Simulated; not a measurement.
BSiH₆F: geometry relaxation

- system: BSiH₆F
- method: RKS B3LYP-D4/def2-SVP

The input holds or restrains some coordinates. It belongs to a series of runs on one base structure; here: pulled along the bonds that form and break, towards end B. Figures and captions count atoms from 1; the log counts them from 0 in places.

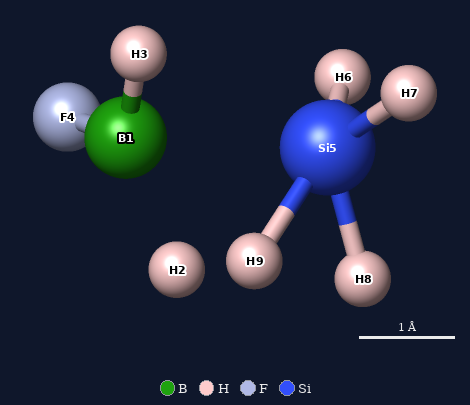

**Figure 1.** The starting structure (ball-and-stick view, seen at a tilt; atoms are numbered from 1 in the order of the input). Bond lengths as drawn: B–F 1.32 Å, B–H 1.19 Å and H–Si 1.46 to 1.59 Å.

The input
```yaml
crystal:
  periodic: [false, false, false]
  atoms:
    - { symbol: B, position_ang: [0.0, 0.0, 0.0] }
    - { symbol: H, position_ang: [0.0, 0.0, 1.54] }
    - { symbol: H, position_ang: [1.0305, 0.0, -0.595] }
    - { symbol: F, position_ang: [-1.1431, 0.0, -0.66] }
    - { symbol: Si, position_ang: [0.094, -2.1331, 0.7095] }
    - { symbol: H, position_ang: [-0.6959, -2.9783, -0.1812] }
    - { symbol: H, position_ang: [1.4817, -2.5871, 0.7061] }
    - { symbol: H, position_ang: [-0.4425, -2.2202, 2.0645] }
    - { symbol: H, position_ang: [0.0384, -0.8711, 1.6809] }
basis:
  gaussian: { orbitals: def2-SVP }
hamiltonian:
  xc: b3lyp
  dispersion: d4
relax:
  f_tol: 0.15
  max_steps: 25
  restrain:
    - { distance: [0, 4], at: 1.95, k: 30.0 }
    - { distance: [8, 1], at: 0.66, k: 30.0 }
    - { distance: [0, 1], at: 2.39, k: 30.0 }
    - { distance: [8, 4], at: 2.66, k: 30.0 }
output:
  orbitals: {}
```

Launch command:
```bash
dft run input.yaml --threads 1 --pin off --max-ram 2048MiB --backend cpu --events-out ev --progress --plain --runs-dir out
```

Log
```
The last accepted step is kept in [file] (removed where the run ends without a failure and the disk answers)
Engine: dft, aarch64-unknown-linux-gnu
Functional definition: B3LYP
  parameter a0 = 0.2
  parameter ax = 0.72
  parameter ac = 0.81
  exchange = (1 - a0 - ax)*slater_x + ax*b88_x + a0*exact_x
  correlation = (1 - ac)*vwn_rpa_c + ac*lyp_c
805 factors; integrals over basis functions are off by at most 4.8e-4 eV
mean field evaluation 1: about -11358.9976 eV, gradient 2.5e1 eV
mean field evaluation 2: about -11357.9615 eV, gradient 3.8e1 eV
mean field evaluation 4: about -11360.3302 eV, gradient 1.0e0 eV
mean field evaluation 8: about -11360.3561 eV, gradient 4.1e-2 eV
mean field evaluation 16: about -11360.3561 eV, gradient 3.2e-5 eV
mean field -11360.35607515 eV, -417.4853854358 hartree, gradient 3.2e-5 eV, S^2 0.000000; 0 other end points of the search recorded, 0 dependent functions left out
the calculation of the forces begins
reference -11360.35630666 eV, -417.4853939438 hartree; 17, 17 occupied and 59, 59 virtual orbitals, 805 factors
relax step   1: F+E_penalty+E_count = -11360.57272139 eV  Δ(F+E_penalty+E_count) = +0.000e0 eV  max|allowed force component| = 3.641e0 eV/Å  E_restraint = 29.99505646 eV  max|allowed force component, restraints' pulls added| = 3.308e1 eV/Å  Δτ_max = 0.0000 Å  (26 SCF iters, accepted)
  distance B 0 - Si 4 = 2.2500 Å
  distance H 8 - H 1 = 0.8833 Å
  distance B 0 - H 1 = 1.5400 Å
  distance H 8 - Si 4 = 1.5935 Å
these checks for a lower state are left out or cut short: starts, cluster_reference, orbital_swaps, neighbouring_geometries, increment
805 factors; integrals over basis functions are off by at most 1.0e-3 eV
mean field -11361.35039963 eV, -417.5219261865 hartree, gradient 7.5e-6 eV, S^2 0.000000; 0 other end points of the search recorded, 0 dependent functions left out
[... from here on the field's lines of each further geometry are left out, up to the last ...]
relax step   2: F+E_penalty+E_count = -11361.56759970 eV  Δ(F+E_penalty+E_count) = -9.949e-1 eV  max|allowed force component| = 5.737e0 eV/Å  E_restraint = 14.45623970 eV  max|allowed force component, restraints' pulls added| = 1.971e1 eV/Å  Δτ_max = 0.1949 Å  (33 SCF iters, accepted)
relax step   3: F+E_penalty+E_count = -11362.47007264 eV  Δ(F+E_penalty+E_count) = -9.025e-1 eV  max|allowed force component| = 5.331e0 eV/Å  E_restraint = 5.11910829 eV  max|allowed force component, restraints' pulls added| = 9.931e0 eV/Å  Δτ_max = 0.1950 Å  (31 SCF iters, accepted)
relax step   4: F+E_penalty+E_count = -11363.33471048 eV  Δ(F+E_penalty+E_count) = -8.646e-1 eV  max|allowed force component| = 3.499e0 eV/Å  E_restraint = 0.77516024 eV  max|allowed force component, restraints' pulls added| = 4.728e0 eV/Å  Δτ_max = 0.1986 Å  (26 SCF iters, accepted)
relax step   5: F+E_penalty+E_count = -11363.83847858 eV  Δ(F+E_penalty+E_count) = -5.038e-1 eV  max|allowed force component| = 1.773e0 eV/Å  E_restraint = 0.09771054 eV  max|allowed force component, restraints' pulls added| = 1.591e0 eV/Å  Δτ_max = 0.1949 Å  (27 SCF iters, accepted)
relax step   6: F+E_penalty+E_count = -11363.97490325 eV  Δ(F+E_penalty+E_count) = -1.364e-1 eV  max|allowed force component| = 1.215e0 eV/Å  E_restraint = 0.09246179 eV  max|allowed force component, restraints' pulls added| = 1.415e0 eV/Å  Δτ_max = 0.2000 Å  (26 SCF iters, accepted)
relax step   7: F+E_penalty+E_count = -11364.06357782 eV  Δ(F+E_penalty+E_count) = -8.867e-2 eV  max|allowed force component| = 1.422e0 eV/Å  E_restraint = 0.11770213 eV  max|allowed force component, restraints' pulls added| = 1.566e0 eV/Å  Δτ_max = 0.1939 Å  (31 SCF iters, accepted)
relax step   8: F+E_penalty+E_count = -11364.10489168 eV  Δ(F+E_penalty+E_count) = -4.131e-2 eV  max|allowed force component| = 1.681e0 eV/Å  E_restraint = 0.06467177 eV  max|allowed force component, restraints' pulls added| = 2.614e-1 eV/Å  Δτ_max = 0.2000 Å  (26 SCF iters, accepted)
the calculation of the forces begins
reference -11363.92061770 eV, -417.6163799585 hartree; 17, 17 occupied and 59, 59 virtual orbitals, 805 factors
relax step   9: F+E_penalty+E_count = -11364.12622756 eV  Δ(F+E_penalty+E_count) = -2.134e-2 eV  max|allowed force component| = 1.632e0 eV/Å  E_restraint = 0.06561742 eV  max|allowed force component, restraints' pulls added| = 1.498e-1 eV/Å  Δτ_max = 0.1996 Å  (26 SCF iters, accepted)
```

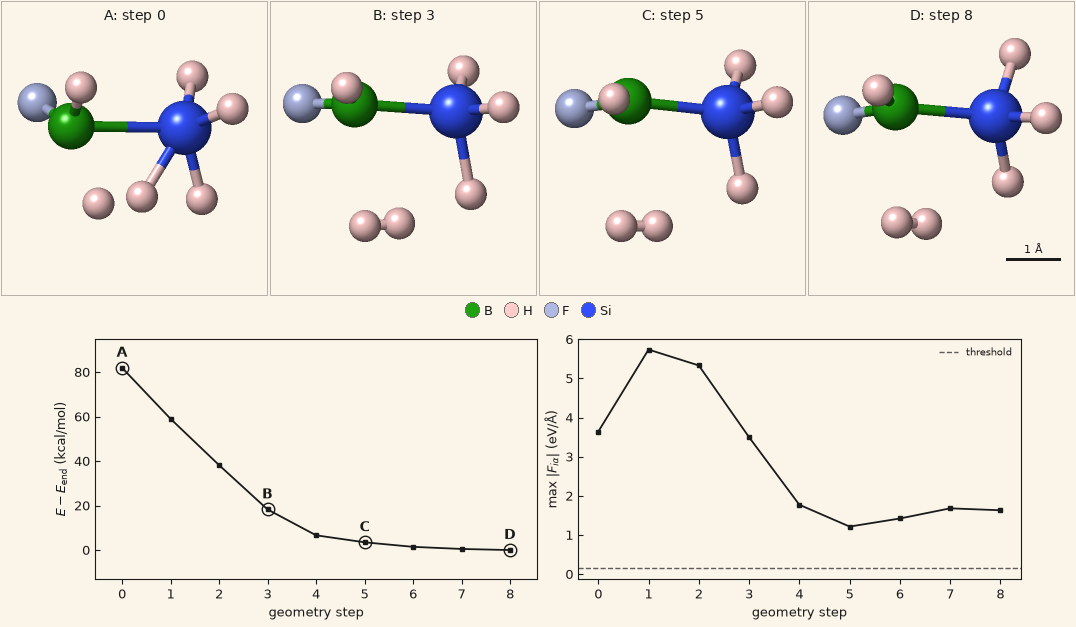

**Figure 2.** Frames of the restrained relaxation (ball-and-stick view, seen at a tilt) above the curves, on which the letters mark them (the first geometry is step 0 here and step 1 in the log).

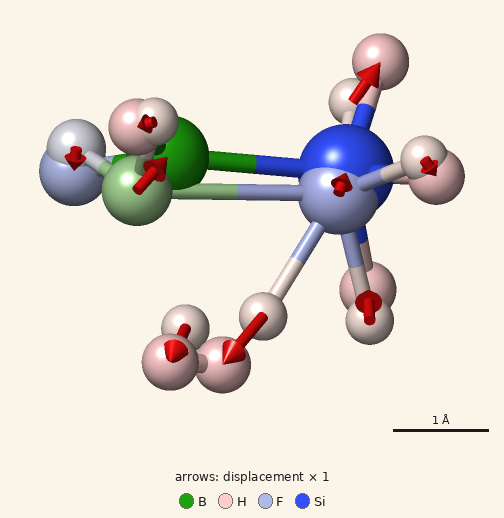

**Figure 3.** Start (faint) and end (solid) with the displacements as red arrows, at true length (ball-and-stick view, seen at a tilt). The two geometries are laid on each other by the best rigid fit. The largest move after the best rigid fit is that of H9, 0.84 Å. Largest moves by element: H 0.84 Å, B 0.57 Å, Si 0.28 Å, F 0.26 Å. Among the contacts that change: Si5–H9 1.594 → 2.668 Å, B1–Si5 2.250 → 1.979 Å, H2–H9 0.883 → 0.719 Å, Si5–H6 1.460 → 1.502 Å. Bonds break: Si5–H9 (1.59 → 2.67 Å). Among the angles that change: H3–B1–Si5 97.0° → 123.7°, F4–B1–Si5 101.2° → 119.6°, H3–B1–F4 120.0° → 116.6°. The energy falls by 81.9 kcal/mol in 8 geometry steps. The largest force component goes from 3.6 to 1.6 eV/Å. (Atoms are counted from 1 in the order of the input.)

```
  distance B 0 - Si 4 = 1.9791 Å
  distance H 8 - H 1 = 0.7188 Å
  distance B 0 - H 1 = 2.3904 Å
  distance H 8 - Si 4 = 2.6681 Å
805 factors; integrals over basis functions are off by at most 5.2e-4 eV
mean field -11363.92038154 eV, -417.6163712798 hartree, gradient 1.0e-5 eV, S^2 0.000000; 1 other end points of the search recorded, 0 dependent functions left out
the calculation of the forces begins
reference -11363.92061770 eV, -417.6163799585 hartree; 17, 17 occupied and 59, 59 virtual orbitals, 805 factors
Total energy: -11364.12646372 eV, -417.6239446601 hartree
Atom 0 at    -0.093819    -0.490644    -0.230047 Å, force    -0.150132     0.654972    -0.371214 eV/Å
Atom 1 at     0.436325     0.493896     1.882736 Å, force     0.561130     1.631878    -0.357687 eV/Å
Atom 2 at     0.860743     0.170845    -0.562785 Å, force     0.068002     0.077009    -0.034672 eV/Å
Atom 3 at    -1.291094     0.039140    -0.455154 Å, force    -0.007214     0.037693     0.010841 eV/Å
Atom 4 at     0.040489    -2.325297     0.500011 Å, force    -0.004192    -1.079352     0.248700 eV/Å
Atom 5 at    -0.402015    -3.321097    -0.534063 Å, force     0.071486     0.045122     0.025411 eV/Å
Atom 6 at     1.440231    -2.657807     0.913129 Å, force    -0.039827     0.020898    -0.032975 eV/Å
Atom 7 at    -0.846434    -2.530918     1.691232 Å, force     0.019002     0.050352    -0.042141 eV/Å
Atom 8 at     0.218673    -0.167918     2.059741 Å, force    -0.518253    -1.438572     0.553736 eV/Å
Dipole moment:     0.113647     0.067515     0.066131 e Å
```

Trajectory as extended XYZ (Å, eV, eV/Å), 9 frames, from step=1 to step=9
```
9
Properties=species:S:1:pos:R:3:forces:R:3 step=1 energy=-11360.57272
B     0.0000    0.0000    0.0000    0.5529  -3.1790   1.4428
H     0.0000    0.0000    1.5400    0.1095   3.6411  -0.3720
H     1.0305    0.0000   -0.5950    0.6718   0.7525   0.7389
F    -1.1431    0.0000   -0.6600   -1.4426   1.1126   0.2568
Si    0.0940   -2.1331    0.7095    0.9567  -1.9817  -2.7754
H    -0.6959   -2.9783   -0.1812   -0.5437  -0.4592  -0.1582
H     1.4817   -2.5871    0.7061    0.5874  -0.4582   0.3397
H    -0.4425   -2.2202    2.0645   -0.3094  -0.5681   1.1346
H     0.0384   -0.8711    1.6809   -0.5826   1.1401  -0.6072
9
Properties=species:S:1:pos:R:3:forces:R:3 step=2 energy=-11361.56760
B     0.0085   -0.1078   -0.0976   -0.2239  -5.7369   0.0441
H     0.0017    0.0340    1.7018    0.1759   3.0052   0.5098
H     1.0462    0.0068   -0.6012    1.1506   1.9430   0.0839
F    -1.1665    0.0111   -0.6701   -1.0053   1.8517   0.1048
Si    0.1036   -2.2066    0.5877    0.3599   1.9548   0.8139
H    -0.7122   -2.9981   -0.1984   -1.2736  -1.8806  -1.3323
H     1.4927   -2.5958    0.7062    0.8581  -0.6238   0.0276
H    -0.4366   -2.2256    2.0499    0.1821  -0.3250  -0.6750
H     0.0256   -0.7078    1.7865   -0.2239  -0.1884   0.4233
9
Properties=species:S:1:pos:R:3:forces:R:3 step=3 energy=-11362.47007
B     0.0107   -0.2671   -0.2100   -0.4101  -3.9540  -0.2175
H     0.0026    0.0820    1.8330    0.0764   5.3311  -0.1176
H     1.0623    0.0397   -0.6057    0.7128   1.7689  -0.1693
F    -1.1807    0.0398   -0.6730   -0.2479   1.3423   0.0322
Si    0.1094   -2.2458    0.4911    0.5237   2.7887   3.3388
H    -0.7299   -3.0276   -0.2202   -1.7562  -2.4594  -1.8931
H     1.5023   -2.6031    0.7037    0.7295  -0.5912  -0.2430
H    -0.4316   -2.2273    2.0300    0.3335  -0.4655  -1.6026
H     0.0180   -0.5803    1.9158    0.0383  -3.7609   0.8722
9
Properties=species:S:1:pos:R:3:forces:R:3 step=4 energy=-11363.33471
B     0.0056   -0.4242   -0.3065    0.1288  -0.5692  -0.5638
H     0.0055    0.2017    1.9258    0.0881   3.3019  -0.4292
H     1.0751    0.0823   -0.6066   -0.4873   0.6376   0.0560
F    -1.1790    0.0638   -0.6668    0.4797   0.3528   0.1321
Si    0.1140   -2.2869    0.4324    0.2053   1.6434   3.4986
H    -0.7645   -3.0874   -0.2636   -1.2172  -2.0115  -1.3963
H     1.5183   -2.6195    0.6908    0.4659  -0.5478  -0.3917
H    -0.4237   -2.2467    1.9764    0.3174  -0.3557  -1.7107
H     0.0120   -0.4730    2.0828    0.0193  -2.4516   0.8051
9
Properties=species:S:1:pos:R:3:forces:R:3 step=5 energy=-11363.83848
B     0.0327   -0.4830   -0.3439   -0.6237  -0.7485   0.2515
H     0.0241    0.3085    1.9309    0.0989   1.2187  -0.2383
H     0.9895    0.0964   -0.5830    1.4824   1.1285  -0.3937
F    -1.1124    0.0638   -0.6481   -0.9192   0.5395  -0.2759
Si    0.0978   -2.2959    0.4429    0.1368   0.0351   1.7731
H    -0.7641   -3.1767   -0.3031   -0.3120  -0.9587  -0.5933
H     1.5243   -2.6640    0.6406    0.0990  -0.3916  -0.2936
H    -0.4318   -2.2833    1.8904    0.0536  -0.1261  -0.7434
H     0.0031   -0.3556    2.2381   -0.0158  -0.6968   0.5136
9
Properties=species:S:1:pos:R:3:forces:R:3 step=6 energy=-11363.97490
B     0.0195   -0.5201   -0.3222   -0.2389   0.4136   0.6672
H     0.0617    0.4571    1.8737    0.1001   1.2154  -0.1750
H     0.9804    0.1596   -0.4026    0.6950   0.4206  -0.4242
F    -1.1360    0.0678   -0.5469   -0.5284   0.1402  -0.4420
Si    0.0878   -2.3449    0.4470    0.1417  -0.3203   1.0754
H    -0.7248   -3.2502   -0.3458   -0.2576  -0.7411  -0.4247
H     1.5097   -2.7468    0.6163    0.0845  -0.2562  -0.1896
H    -0.4678   -2.3677    1.8709    0.0477   0.0278  -0.5476
H     0.0327   -0.2447    2.0744   -0.0442  -0.8999   0.4604
9
Properties=species:S:1:pos:R:3:forces:R:3 step=7 energy=-11364.06358
B    -0.0068   -0.4937   -0.2227   -1.2983   1.4218  -1.3927
H     0.1413    0.5114    1.9535    0.0820   0.9052  -0.0928
H     0.9547    0.2266   -0.3897   -0.0222  -0.0490   0.1334
F    -1.1816    0.0153   -0.7278    1.3311  -0.6612   0.7920
Si    0.0703   -2.3458    0.4715    0.0642  -0.7414   0.5965
H    -0.6922   -3.3010   -0.3674   -0.0619  -0.1333  -0.1642
H     1.4916   -2.7896    0.5937   -0.0032  -0.0417  -0.0524
H    -0.5139   -2.4010    1.8543   -0.0058  -0.0519  -0.1075
H     0.0996   -0.2120    2.0994   -0.0860  -0.6486   0.2878
9
Properties=species:S:1:pos:R:3:forces:R:3 step=8 energy=-11364.10489
B    -0.0598   -0.4905   -0.2518    0.1655   0.8154  -0.4312
H     0.3310    0.4623    1.9133    0.6341   1.6814  -0.4129
H     0.9147    0.1948   -0.5114   -0.1297  -0.0400   0.0295
F    -1.2403    0.0159   -0.5858   -0.0341  -0.0036   0.0528
Si    0.0704   -2.3144    0.5072   -0.0273  -1.1414   0.1489
H    -0.5475   -3.2832   -0.4619    0.0787   0.0097   0.0552
H     1.4924   -2.7354    0.7479   -0.1452   0.0897   0.0042
H    -0.6913   -2.4558    1.7918    0.0500   0.0225  -0.0602
H     0.0936   -0.1836    2.1155   -0.5920  -1.4338   0.6136
9
Properties=species:S:1:pos:R:3:forces:R:3 step=9 energy=-11364.12623
B    -0.0938   -0.4906   -0.2300   -0.1501   0.6550  -0.3712
H     0.4363    0.4939    1.8827    0.5611   1.6319  -0.3577
H     0.8607    0.1708   -0.5628    0.0680   0.0770  -0.0347
F    -1.2911    0.0391   -0.4552   -0.0072   0.0377   0.0108
Si    0.0405   -2.3253    0.5000   -0.0042  -1.0794   0.2487
H    -0.4020   -3.3211   -0.5341    0.0715   0.0451   0.0254
H     1.4402   -2.6578    0.9131   -0.0398   0.0209  -0.0330
H    -0.8464   -2.5309    1.6912    0.0190   0.0504  -0.0421
H     0.2187   -0.1679    2.0597   -0.5183  -1.4386   0.5537
```

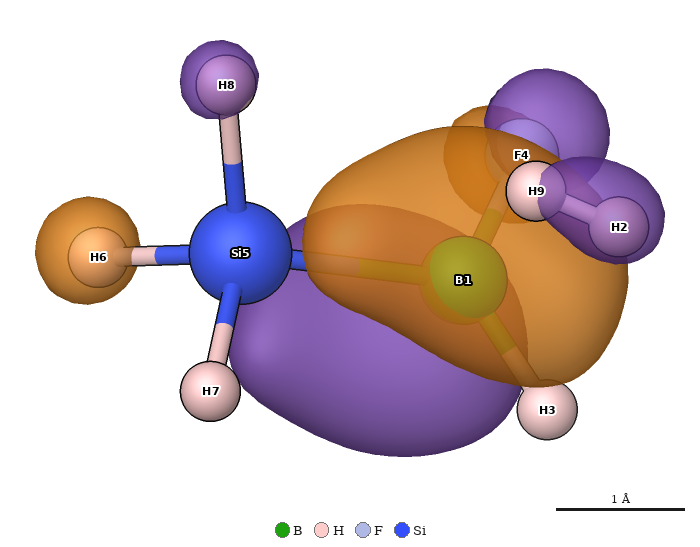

**Figure 4.** The LUMO at ±0.15 Å⁻³ᐟ² (orange and purple are the two phases), seen from the side. It lies mainly on B1 (50 %), Si5 (20 %) and F4 (10 %). Its energy is −1.50 eV.

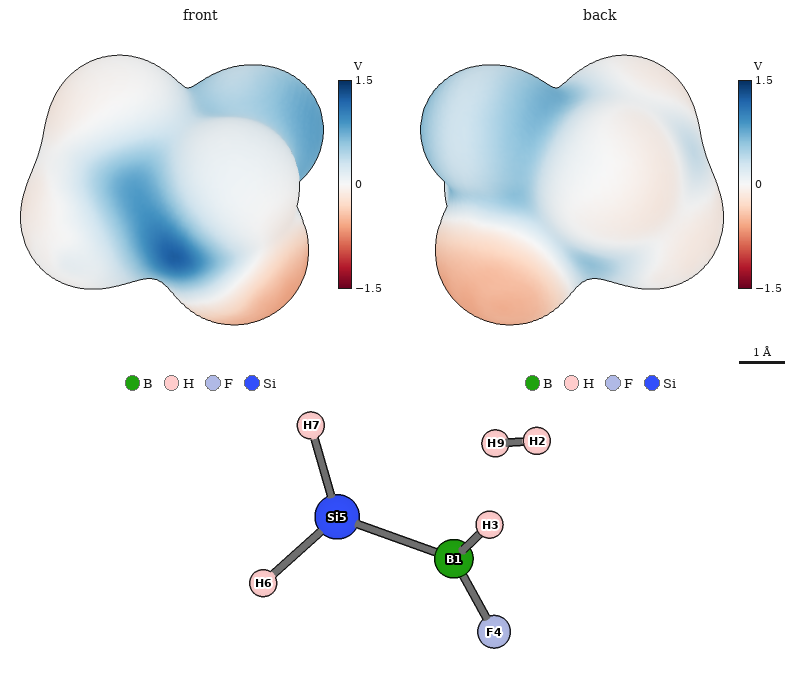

**Figure 5.** The molecular electrostatic potential painted on the density surface at 0.001 e/bohr³, seen at a tilt and from behind; the colour scale runs from red (negative) to blue (positive). The bare structure is drawn below in the same view.

Results in brief

| quantity | value |
| --- | --- |
| outcome | converged under the restraints of the input |
| total energy | −11364.1265 eV |
| mean-field energy | −11363.9206 eV |
| largest force (length of the vector) at the end, held atoms and coordinates included | 1.762 eV/Å |
| hardware | 1 thread of Arm Neoverse V2, 24 GiB of memory available, shared host |
| wall time | 20 s |
| peak memory | 0.14 GiB |
